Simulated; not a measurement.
Run report: YSn3, single-point calculation

YSn3 (4 atoms in the cell), computed with DFT, PBE, plane waves, PAW, spin-orbit coupling.

The structure was built on a prototype by a generator; it need not be a known phase.

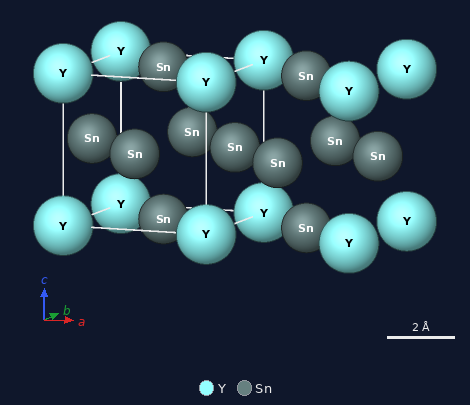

The structure (spheres-only view of the cell of the calculation, repeated 2 × 1 × 1, seen slightly off an axis). An atom can appear more than once, as a periodic image.

**Input**
```yaml
crystal:
  lattice:
    - [4.6659987706, 0.0, 0.0]
    - [0.0, 4.6659987706, 0.0]
    - [0.0, 0.0, 4.6659987706]
  atoms:
    - { symbol: "Y", position: [0.0, 0.0, 0.0] }
    - { symbol: Sn, position: [0.0, 0.5, 0.5] }
    - { symbol: Sn, position: [0.5, 0.5, 0.0] }
    - { symbol: Sn, position: [0.5, 0.0, 0.5] }
  symmetry: { detect: false }
basis:
  ecutwfc: 420
  ecutrho_ratio: 4
kpoints:
  mp_grid: { grid: [6, 6, 6] }
hamiltonian:
  xc: pbe
scf:
  occupations: { method: gaussian, width: 0.05 }
output:
  forces: true
  stress: true
magnetization:
  noncollinear: true
  spin_orbit: true
```

Command:
```bash
dft run input.yaml --threads 8 --pin off --max-ram 15360MiB --backend cpu --events-out ev --progress --plain --runs-dir out
```

**Output**
```
Engine: dft, aarch64-unknown-linux-gnu
Pseudopotentials: kind: paw_fr
Pseudopotential: Y, paw_fr, valence charge 11, recommended cutoff 420 eV (normal), Y.paw#standard-fr
Pseudopotential: Sn, paw_fr, valence charge 14, recommended cutoff 420 eV (normal), Sn.paw#standard-fr
Functional definition: PBE
  parameter kappa = 0.804
  parameter beta = 0.06672455060314922
  exchange = pbe_x(kappa = kappa, mu = beta*pi^2/3)
  correlation = pbe_c(beta = beta)
non-collinear run that drives no moment, with spin-orbit: no starting moment large enough to seed its density (crystal.atoms[].spin), no starting occupations that ask for one, no magnetisation constraint and no magnetic field, so the semilocal B_xc is pinned to zero
Crystal: 4 atoms, lattice volume = 101.586 Å³
Basis set: ecut = 420 eV, 1935 PW (Γ), exchange–correlation on 64×64×64 points (8 copies of the dense FFT grid, shifted against one another)
Bands: 64, of which v1, the nominal top of the filled ones, is band 53 counted from 1 (52 counted from 0)
Symmetry: 1 space group operations
k-points: 216
Projection manifold: j_resolved (fully-relativistic pseudo-atomic orbitals)
Non-local potential: Y, projectors of the file, l = 0: 3, l = 1: 4, l = 2: 4, l = 3: 2
Non-local potential: Sn, projectors of the file, l = 0: 2, l = 1: 4, l = 2: 4, l = 3: 4
PAW form: soft (Blöchl's): semilocal exchange-correlation on the pseudo side does not see the compensation charge
PAW one-centre angular grid: Y, 590 points (default); XC on 64 Gauss nodes
PAW one-centre angular grid: Sn, 590 points (default); XC on 64 Gauss nodes
Initial density: superposition of atomic densities (chi_scale 0.1, normalization cell, long waves kept (reshape's long-wave potential 0.00 eV rms))
Initial wavefunctions: pseudopotential atomic-orbital guess
Functional: x = pbe(κ = 0.804, μ = 0.2195149727645171), c = pbe(β = 0.06672455060314922)
SCF iter   1: F=—  HF=-21931.108012 eV  |F-HF|=—  |Δ(HF+E_count)|=         —  Δρ=3.30e-2  dr2=3.61e0  dr2_m=3.94e-9 (ungated)  ethr=3.10e-3  |M|=4.78e-5 ∫|m|=2.82e-4 μB  |m|>n=0.0e0 m-floor=0.0e0 τ_xc=0.0e0  β_m=0.30  ⟨swp⟩=6.6  Hψ=60463  notcnv=0  defer=6
preconditioner: auto → Resta (q_TF=auto, 2.448 Å⁻¹)  ε∞=3.3  [insulator: Δε(μ)=0.057 eV  Ē_g=17.506 eV  σ=0.050 eV  W_gap=0.56  n_scr=26 (ndim 8)  ℏωp=26.3 eV  f_vac=0.000  D(μ)=4.76/eV (n_scr^D=32)  ε∞_Penn≈3.3]
spin=Noncollinear: Resta preconditioning applied to the charge; magnetization (m_x, m_y, m_z) channels mix plain (no charge-response kernel on spin).
SCF iter   2: F=—  HF=-21930.380139 eV  |F-HF|=—  |Δ(HF+E_count)|=   7.28e-1  Δρ=1.78e-2  dr2=8.23e-1  dr2_m=3.68e-10 (ungated)  ethr=3.10e-3  |M|=1.50e-6 ∫|m|=3.11e-5 μB  |m|>n=0.0e0 m-floor=0.0e0 τ_xc=0.0e0  β_m=0.43  ⟨swp⟩=2.9  Hψ=19294  notcnv=0  defer=904
SCF iter   3: F=—  HF=-21930.177780 eV  |F-HF|=—  |Δ(HF+E_count)|=   2.02e-1  Δρ=6.33e-3  dr2=3.81e-2  dr2_m=2.15e-11 (ungated)  ethr=1.55e-3  |M|=4.44e-7 ∫|m|=9.54e-6 μB  |m|>n=0.0e0 m-floor=0.0e0 τ_xc=0.0e0  β_m=0.65  ⟨swp⟩=2.7  Hψ=18136  notcnv=0  defer=904
SCF iter   4: F=—  HF=-21930.173546 eV  |F-HF|=—  |Δ(HF+E_count)|=   4.23e-3  Δρ=1.38e-3  dr2=4.22e-3  dr2_m=2.53e-10 (ungated)  ethr=7.19e-5  |M|=2.10e-7 ∫|m|=1.63e-6 μB  |m|>n=0.0e0 m-floor=0.0e0 τ_xc=0.0e0  β_m=0.66  ⟨swp⟩=3.1  Hψ=25336  notcnv=0  defer=892
SCF iter   5: F=—  HF=-21930.172766 eV  |F-HF|=—  |Δ(HF+E_count)|=   7.80e-4  Δρ=4.52e-4  dr2=4.99e-4  dr2_m=1.09e-10 (ungated)  ethr=7.95e-6  |M|=8.98e-7 ∫|m|=1.24e-6 μB  |m|>n=0.0e0 m-floor=0.0e0 τ_xc=0.0e0  β_m=0.83  ⟨swp⟩=1.9  Hψ=14808  notcnv=0  defer=892
SCF iter   6: F=—  HF=-21930.172655 eV  |F-HF|=—  |Δ(HF+E_count)|=   1.11e-4  Δρ=5.35e-5  dr2=3.34e-6  dr2_m=6.65e-13 (ungated)  ethr=9.41e-7  |M|=7.97e-7 ∫|m|=1.18e-6 μB  |m|>n=0.0e0 m-floor=0.0e0 τ_xc=0.0e0  β_m=0.90  ⟨swp⟩=2.0  Hψ=17042  notcnv=0  defer=892
SCF iter   7: F=—  HF=-21930.172715 eV  |F-HF|=—  |Δ(HF+E_count)|=   6.04e-5  Δρ=8.87e-6  dr2=1.00e-7  dr2_m=4.81e-14 (ungated)  ethr=6.29e-9  |M|=6.21e-7 ∫|m|=8.05e-7 μB  |m|>n=0.0e0 m-floor=0.0e0 τ_xc=0.0e0  β_m=0.95  ⟨swp⟩=2.0  Hψ=23910  notcnv=0  defer=892
SCF iter   8: F=-21930.172715 eV  HF=-21930.172715 eV  |F-HF|=1.24e-10  |Δ(HF+E_count)|=   2.68e-9  Δρ=1.45e-6  dr2=1.70e-9  dr2_m=2.83e-14 (ungated)  ethr=1.89e-10  |M|=6.43e-11 ∫|m|=1.67e-9 μB  |m|>n=0.0e0 m-floor=0.0e0 τ_xc=0.0e0  ⟨swp⟩=4.0  Hψ=40830  notcnv=0
SCF 1 converged in 8 iterations: F = -21930.172715 eV  dr2 = 1.70e-9
  greatest PAW one-centre occupation: 0.993 electrons in one spin orbital (limit 2), on the Y atom at site 0 (counted from 0), in its partial waves of l = 0
```

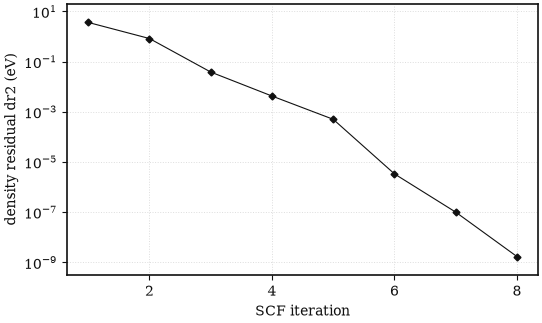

Convergence of the self-consistent field: density residual dr2 against the SCF iteration. The residual falls at every step.

```
SCF converged after 8 iterations
Magnetization: |M| = 0.0000 μB,  M = (-0.0000, -0.0000, -0.0000) μB
Absolute magnetization: 0.0000 μB (∫|m|, with the PAW one-centre terms)
  site 0: m = (+0.0000, +0.0000, -0.0000) μB, |m| = 0.0000 μB  (R = 1.36 Å)
  site 1: m = (+0.0000, +0.0000, -0.0000) μB, |m| = 0.0000 μB  (R = 1.36 Å)
  site 2: m = (+0.0000, -0.0000, -0.0000) μB, |m| = 0.0000 μB  (R = 1.36 Å)
  site 3: m = (-0.0000, -0.0000, -0.0000) μB, |m| = 0.0000 μB  (R = 1.36 Å)
Free energy (F): -21930.172715 eV
Harris-Foulkes:  -21930.172715 eV  (|F-HF|=1.24e-10)
Internal energy: -21930.169046 eV  (E = F + TS)
E sigma→0 (E₀):  -21930.170880 eV
Entropy (-TS):   -0.003669 eV (-0.917 meV/atom)
Fermi energy:    12.317828 eV
--- Per-component energies (eV) ---
  E_band       = -282.220852
  E_kinetic    = 868.894703
  E_local      = -2895.244998  (includes V_loc(G=0)·N_el)
  E_nonlocal   = -46.964123
  E_hartree    = 1700.356832
  E_xc         = -1324.412072
  E_vxc        = -491.003839  (∫ρ·V_xc dr)
  E_paw        = -15241.158919  (= ΣΔE_a)
  E_vpaw       = -1118.615517  (= ΣTr[D̂ρ^β])
  E_aug_tail   = 0.000002  (compensation charges beyond the density's cutoff)
  E_ewald      = -4991.640471
  E_smearing   = -0.003669  (= −TS)
  E_closure    = -0.000000  (closes the sum)
  Σ components = -21930.172715   (vs F -21930.172715, Δ=0.00e0)
--- Forces (eV/Å), atoms counted from 1 ---
  atom   1  Y      0.00000074     0.00000007     0.00000085
  atom   2  Sn    -0.00000013     0.00000002     0.00000010
  atom   3  Sn     0.00000003     0.00000000    -0.00000011
  atom   4  Sn     0.00000007    -0.00000001     0.00000004
  max |Σ_I F_I| component: 8.83e-7 eV/Å
--- Stress (GPa, compression-positive) ---
        2.429241       0.000000       0.000000
        0.000000       2.429253       0.000000
        0.000000       0.000000       2.429247
  P = ⅓ Tr σ = 2.4292 GPa (24.292 kbar)
```

**Summary**

- outcome: converged
- space group (tolerance 0.01 Å): Pm-3m (221)
- electrons treated: 53
- free energy: −21930.1727 eV
- Fermi energy: 12.318 eV
- net moment of the cell: 0.00 μB
- integrated absolute moment: 0.00 μB
- pressure: 2.43 GPa
- largest force (length of the vector): under 0.001 eV/Å
- hardware: 8 threads of Arm Neoverse V1, 24 GiB of memory available, shared host
- wall time: 49 s (CPU time 6.4 min)
- peak memory: 2.7 GiB

**Remarks**

Settings chosen away from the usual ones: crystal.symmetry = {"detect": false}.
